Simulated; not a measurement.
# Density of states of free surface of ionic liquid MMIM+ acetate at 300 K

Free surface of ionic liquid MMIM+ acetate at 300 K. The cell, 92 atoms, is a snapshot of molecular dynamics with a classical force field. Computed with PBE (a plane-wave cutoff of 420 eV and the Γ point alone). The curves show what each element contributes.

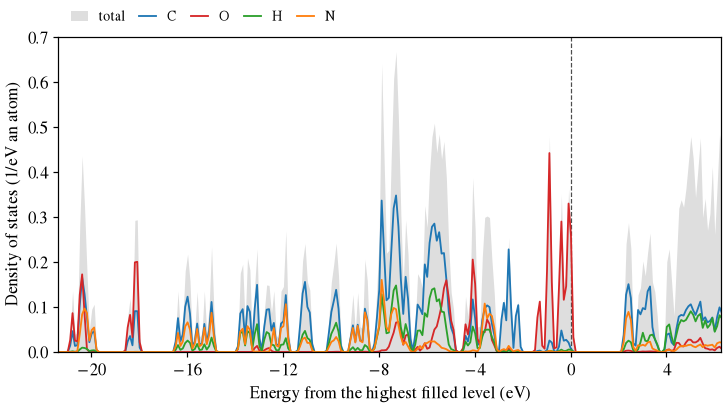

Filled and empty levels are 2.3 eV apart. Only the Γ point was run; other k-points may narrow this a little. The uppermost 1.5 eV of filled states are almost all O p. In the first eV above the gap, C p has the largest share (about 50 %). The coloured curves come from projections on atomic orbitals, which miss part of the empty states. Gaps from PBE are as a rule too small. This cell is one sample of the disorder; single levels at the edges of the gap, and with them its width, differ from sample to sample.

Measured cost: 27 s on 4 threads of Arm Neoverse N1, shared host (SCF and DOS, PBE+D3(BJ), H12C7N2O2, 92 atoms, k-mesh 1×1×1, cutoff 420 eV).
